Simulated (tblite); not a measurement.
**Geometry relaxation of C$_{4}$H$_{10}$OSSi**

System: C$_{4}$H$_{10}$OSSi, SMILES CC(=S)OCC[SiH3].
Method: GFN2-xTB geometry optimisation, gas phase (tblite 0.8.0).

It belongs to a series of runs on one base structure; here: Si replaced by C.

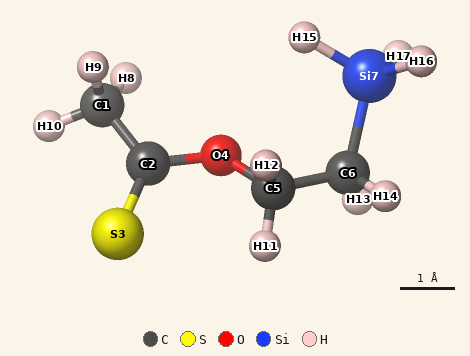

Figure 1. The structure as given in the input (ball-and-stick view, seen at a tilt; atoms are numbered from 1 in the order of the input).

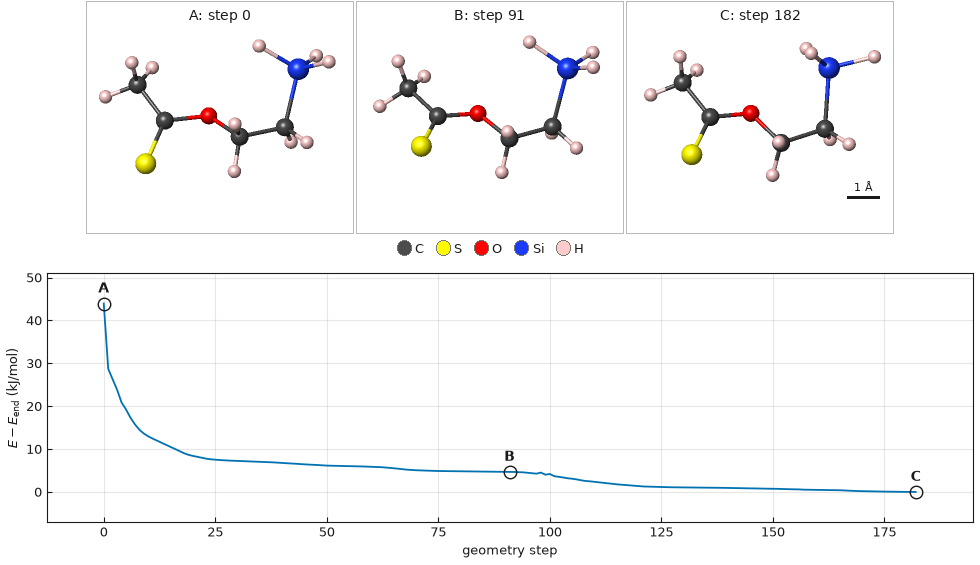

Figure 2. Frames of the relaxation (ball-and-stick view, seen at a tilt) above the curves, on which the letters mark them (steps are counted from 0).

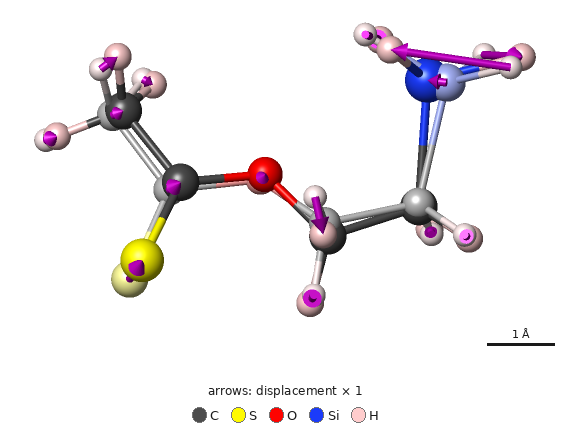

Figure 3. Start (faint) and end (solid) with the displacements as pink arrows, at true length (ball-and-stick view, seen at a tilt). The two geometries are laid on each other by the best rigid fit. Over 182 geometry steps the energy falls by 43.9 kJ/mol. Largest force component: 2.2 eV/Å at the start, 0.006 eV/Å at the end. The atom that moves furthest after the best rigid fit is H16 (1.83 Å). By element the largest moves are H 1.83 Å, S 0.62 Å, C 0.35 Å, Si 0.30 Å, O 0.22 Å. Among the contacts that change: C2–O4 1.406 → 1.321 Å, C6–Si7 1.867 → 1.908 Å, C1–H9 1.128 → 1.090 Å, C1–H10 1.110 → 1.086 Å. Among the angles that change: Si7–C6–H14 104.7° → 111.8°, O4–C5–C6 112.5° → 107.2°, H15–Si7–H16 106.6° → 110.6°. (Atoms are counted from 1 in the order of the input.)

The input and output of the run follow.

**The input**
```
{"job": {"kind": "relax", "xc": "GFN2-xTB", "basis": "xTB"}, "charge": 0, "multiplicity": 1}
C     -2.760300     0.412600    -0.842400
C     -1.940500     0.112100     0.342200
S     -2.545500     0.089100     1.868600
O     -0.585700    -0.161300     0.085800
C      0.408800     0.082600     1.062700
C      1.791300    -0.281300     0.583300
Si     2.314800     0.662400    -0.939600
H     -2.340700    -0.053800    -1.730100
H     -2.832200     1.530700    -0.974500
H     -3.803200     0.071300    -0.676000
H      0.183800    -0.475100     1.981700
H      0.368400     1.177000     1.268100
H      1.882200    -1.359600     0.476600
H      2.516900     0.040600     1.382300
H      1.166000     1.463100    -1.374000
H      3.374100     1.616200    -0.559400
H      2.794700    -0.265200    -1.965300
```

The first line tells a small driver script what to run in tblite; the rest is the geometry in Å.

Launched with:
```bash
OMP_NUM_THREADS=1 python <driver script> task.json out
```

**Output**
```
step      E/eV     max force
  0    -617.18312    2.452
  1    -617.34091    0.574
  2    -617.36663    0.476
  3    -617.39174    0.630
  4    -617.42244    0.465
  5    -617.43928    0.338
  6    -617.45924    0.314
  7    -617.47521    0.309
  8    -617.48821    0.230
  9    -617.49741    0.205
 10    -617.50430    0.188
 11    -617.50971    0.236
 12    -617.51468    0.200
 13    -617.51979    0.158
 14    -617.52479    0.160
 15    -617.52941    0.207
 16    -617.53427    0.205
 17    -617.53975    0.209
 18    -617.54493    0.197
 19    -617.54876    0.135
 20    -617.55139    0.142
 21    -617.55357    0.124
 22    -617.55591    0.130
 23    -617.55805    0.114
 24    -617.55955    0.087
 25    -617.56057    0.078
 26    -617.56137    0.070
 27    -617.56203    0.056
 28    -617.56256    0.057
 29    -617.56298    0.049
 30    -617.56335    0.054
 31    -617.56370    0.048
 32    -617.56406    0.046
 33    -617.56448    0.050
 34    -617.56497    0.048
 35    -617.56545    0.057
 36    -617.56590    0.062
 37    -617.56637    0.060
 38    -617.56699    0.062
 39    -617.56774    0.081
 40    -617.56844    0.076
 41    -617.56902    0.056
 42    -617.56961    0.061
 43    -617.57029    0.073
 44    -617.57107    0.074
 45    -617.57175    0.062
 46    -617.57225    0.046
 47    -617.57273    0.050
 48    -617.57339    0.067
 49    -617.57416    0.068
 50    -617.57477    0.049
 51    -617.57511    0.038
 52    -617.57531    0.037
 53    -617.57552    0.036
 54    -617.57576    0.034
 55    -617.57598    0.037
 56    -617.57620    0.039
 57    -617.57647    0.052
 58    -617.57683    0.059
 59    -617.57723    0.054
 60    -617.57761    0.045
 61    -617.57798    0.053
 62    -617.57846    0.057
 63    -617.57921    0.063
 64    -617.58014    0.075
 65    -617.58114    0.111
 66    -617.58231    0.109
 67    -617.58346    0.115
 68    -617.58461    0.086
 69    -617.58538    0.059
 70    -617.58602    0.056
 71    -617.58641    0.055
 72    -617.58689    0.041
 73    -617.58737    0.042
 74    -617.58768    0.030
 75    -617.58786    0.031
 76    -617.58798    0.031
 77    -617.58809    0.028
 78    -617.58822    0.030
 79    -617.58834    0.029
 80    -617.58848    0.024
 81    -617.58861    0.021
 82    -617.58872    0.022
 83    -617.58883    0.027
 84    -617.58896    0.029
 85    -617.58907    0.029
 86    -617.58915    0.020
 87    -617.58922    0.022
 88    -617.58931    0.025
 89    -617.58947    0.030
 90    -617.58968    0.029
 91    -617.58990    0.037
 92    -617.59015    0.041
 93    -617.59047    0.041
 94    -617.59103    0.049
 95    -617.59204    0.075
 96    -617.59319    0.108
 97    -617.59428    0.113
 98    -617.59164    0.213
 99    -617.59674    0.151
100    -617.59507    0.093
101    -617.60034    0.077
102    -617.60188    0.073
103    -617.60352    0.115
104    -617.60542    0.078
105    -617.60650    0.083
106    -617.60811    0.085
107    -617.61022    0.093
108    -617.61198    0.087
109    -617.61280    0.134
110    -617.61391    0.078
111    -617.61488    0.065
112    -617.61639    0.119
113    -617.61769    0.119
114    -617.61901    0.118
115    -617.62003    0.076
116    -617.62093    0.098
117    -617.62188    0.070
118    -617.62277    0.150
119    -617.62382    0.141
120    -617.62461    0.093
121    -617.62522    0.084
122    -617.62548    0.069
123    -617.62577    0.062
124    -617.62615    0.045
125    -617.62649    0.031
126    -617.62685    0.039
127    -617.62712    0.031
128    -617.62730    0.042
129    -617.62744    0.034
130    -617.62754    0.024
131    -617.62763    0.028
132    -617.62773    0.027
133    -617.62782    0.028
134    -617.62793    0.025
135    -617.62805    0.021
136    -617.62816    0.017
137    -617.62826    0.024
138    -617.62840    0.030
139    -617.62859    0.032
140    -617.62881    0.036
141    -617.62904    0.036
142    -617.62927    0.022
143    -617.62950    0.027
144    -617.62978    0.035
145    -617.63005    0.028
146    -617.63025    0.036
147    -617.63030    0.048
148    -617.63045    0.027
149    -617.63055    0.035
150    -617.63080    0.041
151    -617.63093    0.046
152    -617.63136    0.039
153    -617.63164    0.034
154    -617.63179    0.054
155    -617.63213    0.044
156    -617.63234    0.037
157    -617.63295    0.050
158    -617.63317    0.046
159    -617.63343    0.033
160    -617.63370    0.024
161    -617.63379    0.027
162    -617.63390    0.025
163    -617.63401    0.031
164    -617.63413    0.029
165    -617.63433    0.026
166    -617.63485    0.039
167    -617.63540    0.052
168    -617.63599    0.063
169    -617.63632    0.043
170    -617.63657    0.071
171    -617.63682    0.037
172    -617.63704    0.024
173    -617.63728    0.025
174    -617.63746    0.025
175    -617.63761    0.031
176    -617.63779    0.034
177    -617.63799    0.038
178    -617.63815    0.036
179    -617.63826    0.028
180    -617.63836    0.018
181    -617.63841    0.012
182    -617.63844    0.008
```

**Trajectory as extended XYZ (Å, eV, eV/Å), 6 of the 183 frames kept, from step=0 to step=182**
```
17
Properties=species:S:1:pos:R:3:forces:R:3 step=0 energy=-617.18312
C    -2.7603    0.4126   -0.8424   -0.7880   0.5610  -0.2010
C    -1.9405    0.1121    0.3422    2.1700  -0.5410   1.0050
S    -2.5455    0.0891    1.8686    0.3180   0.1270  -0.5920
O    -0.5857   -0.1613    0.0858   -1.9710   0.4980  -0.4680
C     0.4088    0.0826    1.0627   -0.4810   0.4930   0.6150
C     1.7913   -0.2813    0.5833    0.6850   0.0070   0.9900
Si    2.3148    0.6624   -0.9396    0.1210   0.5930  -0.8220
H    -2.3407   -0.0538   -1.7301   -0.0190   0.1670  -0.0370
H    -2.8322    1.5307   -0.9745    0.2630  -1.0170   0.0150
H    -3.8032    0.0713   -0.6760    0.6440   0.1020  -0.1030
H     0.1838   -0.4751    1.9817   -0.1820   0.1290   0.0270
H     0.3684    1.1770    1.2681    0.0530  -0.4610   0.2100
H     1.8822   -1.3596    0.4766   -0.0270  -0.0150   0.0140
H     2.5169    0.0406    1.3823   -0.7800  -0.5380  -0.4120
H     1.1660    1.4631   -1.3740    0.0780  -0.0490  -0.1570
H     3.3741    1.6162   -0.5594   -0.0480  -0.1280  -0.0790
H     2.7947   -0.2652   -1.9653   -0.0350   0.0740  -0.0050
17
Properties=species:S:1:pos:R:3:forces:R:3 step=36 energy=-617.56590
C    -2.7033    0.3397   -0.8490    0.0140  -0.0070  -0.0010
C    -1.8429    0.2403    0.3701   -0.0110   0.0310  -0.0030
S    -2.4572    0.2371    1.8811    0.0140   0.0110   0.0070
O    -0.5537    0.1840    0.0869    0.0100  -0.0120  -0.0230
C     0.3927    0.1389    1.1488   -0.0050  -0.0160  -0.0050
C     1.7374   -0.2818    0.5854    0.0060  -0.0030  -0.0030
Si    2.2609    0.7197   -0.9605    0.0040  -0.0180   0.0030
H    -2.2322   -0.1753   -1.6832   -0.0090   0.0000  -0.0080
H    -2.8197    1.3912   -1.1157   -0.0010  -0.0170  -0.0020
H    -3.6886   -0.0727   -0.6497    0.0250   0.0030   0.0080
H     0.0292   -0.5647    1.9075    0.0130  -0.0180   0.0520
H     0.4467    1.1308    1.6131   -0.0080   0.0180  -0.0250
H     1.6957   -1.3442    0.3445   -0.0330   0.0050  -0.0520
H     2.4787   -0.1766    1.3759    0.0030   0.0150   0.0270
H     1.1551    1.5011   -1.5040   -0.0190   0.0120   0.0110
H     3.3555    1.6211   -0.5934   -0.0070   0.0200   0.0360
H     2.7389   -0.2269   -1.9677    0.0040  -0.0240  -0.0230
17
Properties=species:S:1:pos:R:3:forces:R:3 step=73 energy=-617.58737
C    -2.7433    0.2697   -0.8214   -0.0020   0.0130   0.0060
C    -1.8234    0.3571    0.3541   -0.0240  -0.0340  -0.0040
S    -2.3219    0.8329    1.8327    0.0040   0.0130  -0.0030
O    -0.5818    0.0122    0.0672    0.0120   0.0060  -0.0160
C     0.3942    0.0632    1.0996    0.0190  -0.0030   0.0100
C     1.7241   -0.3708    0.5143    0.0180  -0.0200   0.0090
Si    2.3068    0.7868   -0.8921   -0.0150  -0.0200   0.0140
H    -2.2872   -0.3226   -1.6116   -0.0070   0.0230   0.0060
H    -2.9434    1.2744   -1.1958   -0.0060  -0.0410   0.0010
H    -3.6896   -0.1702   -0.5158   -0.0020   0.0230  -0.0180
H     0.0700   -0.5939    1.9176    0.0050   0.0060   0.0160
H     0.4421    1.0865    1.4911    0.0030  -0.0020   0.0230
H     1.6184   -1.3930    0.1491   -0.0080   0.0180  -0.0080
H     2.4530   -0.4009    1.3240    0.0020   0.0140  -0.0210
H     1.1677    1.5179   -1.4408   -0.0080   0.0060  -0.0280
H     3.2761    1.7413   -0.3495   -0.0050   0.0020   0.0180
H     2.9311   -0.0292   -1.9327    0.0140  -0.0040  -0.0050
17
Properties=species:S:1:pos:R:3:forces:R:3 step=109 energy=-617.61280
C    -2.7503    0.3610   -0.7723   -0.0210   0.0540   0.0410
C    -1.8288    0.3757    0.4052    0.0270   0.0010   0.0340
S    -2.2866    0.8246    1.9067   -0.0050  -0.0390  -0.0990
O    -0.5983    0.0146    0.0853   -0.0330  -0.0140   0.0300
C     0.4011    0.0106    1.0947    0.0400  -0.0060   0.0090
C     1.7100   -0.4065    0.4570    0.0680  -0.0180   0.0220
Si    2.2867    0.7606   -0.9362   -0.0060   0.0530  -0.0400
H    -2.3167   -0.2355   -1.5721   -0.0330   0.0480  -0.0020
H    -2.8897    1.3866   -1.1143    0.0140  -0.0100  -0.0700
H    -3.7282   -0.0236   -0.4966    0.0130  -0.0380   0.0570
H     0.1064   -0.6820    1.8947   -0.0770   0.0020  -0.0190
H     0.4679    1.0121    1.5362    0.0070   0.0220  -0.0110
H     1.6019   -1.4204    0.0682   -0.0160   0.0210   0.0240
H     2.4606   -0.4467    1.2460    0.0340  -0.0220  -0.0140
H     1.2264    0.9604   -1.9310    0.0990  -0.0420   0.0800
H     2.6681    2.0509   -0.3453   -0.0460  -0.0710  -0.0290
H     3.4626    0.1190   -1.5361   -0.0640   0.0600  -0.0130
17
Properties=species:S:1:pos:R:3:forces:R:3 step=146 energy=-617.63025
C    -2.7191    0.4656   -0.7599    0.0010   0.0000   0.0030
C    -1.7909    0.3900    0.4090    0.0030   0.0110   0.0170
S    -2.2756    0.6819    1.9399    0.0100  -0.0040  -0.0340
O    -0.5512    0.0785    0.0734   -0.0100   0.0100   0.0200
C     0.4263   -0.0148    1.1033    0.0040  -0.0140   0.0040
C     1.7346   -0.4450    0.4731    0.0060   0.0080  -0.0030
Si    2.2188    0.7054   -0.9680    0.0010   0.0130  -0.0180
H    -2.3351   -0.1292   -1.5851    0.0020   0.0050  -0.0030
H    -2.8044    1.5026   -1.0858    0.0070  -0.0080   0.0020
H    -3.7082    0.1220   -0.4692   -0.0020   0.0060  -0.0070
H     0.0729   -0.7260    1.8616   -0.0050  -0.0060   0.0070
H     0.5251    0.9651    1.5874   -0.0160  -0.0160  -0.0030
H     1.6391   -1.4712    0.1175    0.0030   0.0040   0.0160
H     2.4990   -0.4432    1.2488    0.0110  -0.0060  -0.0050
H     1.3659    0.4618   -2.1290   -0.0170  -0.0060   0.0070
H     2.0813    2.0914   -0.5175    0.0000   0.0100  -0.0040
H     3.6146    0.4266   -1.3095    0.0040  -0.0060   0.0000
17
Properties=species:S:1:pos:R:3:forces:R:3 step=182 energy=-617.63844
C    -2.5915    0.5755   -0.8049    0.0000  -0.0010  -0.0050
C    -1.7366    0.3914    0.4068    0.0040   0.0030  -0.0020
S    -2.2841    0.6353    1.9234    0.0020  -0.0020   0.0030
O    -0.4978    0.0343    0.1177   -0.0010  -0.0010   0.0010
C     0.4424   -0.1152    1.1757    0.0000  -0.0010   0.0030
C     1.7853   -0.4171    0.5432    0.0000  -0.0030   0.0010
Si    2.0181    0.6596   -1.0152    0.0040   0.0020  -0.0030
H    -2.2111   -0.0244   -1.6280   -0.0020  -0.0060  -0.0040
H    -2.5675    1.6242   -1.1018   -0.0010   0.0030  -0.0010
H    -3.6209    0.3106   -0.5809   -0.0020   0.0010   0.0020
H     0.0963   -0.9065    1.8527   -0.0010  -0.0010   0.0000
H     0.4749    0.8204    1.7474    0.0020   0.0010   0.0000
H     1.8339   -1.4715    0.2726   -0.0010   0.0000   0.0040
H     2.5681   -0.2388    1.2779    0.0030  -0.0020  -0.0040
H     1.2382    0.1176   -2.1261   -0.0020   0.0050   0.0060
H     1.6027    2.0303   -0.7137    0.0020  -0.0030  -0.0040
H     3.4425    0.6358   -1.3569   -0.0050   0.0030   0.0040
```

**Key numbers**

| quantity | value |
| --- | --- |
| outcome | converged |
| total energy | −617.6384 eV |
| hardware | 1 CPU thread, shared host |
| wall time | 2.3 s |
| peak memory | 0.18 GiB |

Hardware: one thread of Arm Neoverse N1. The machine was shared with other jobs.
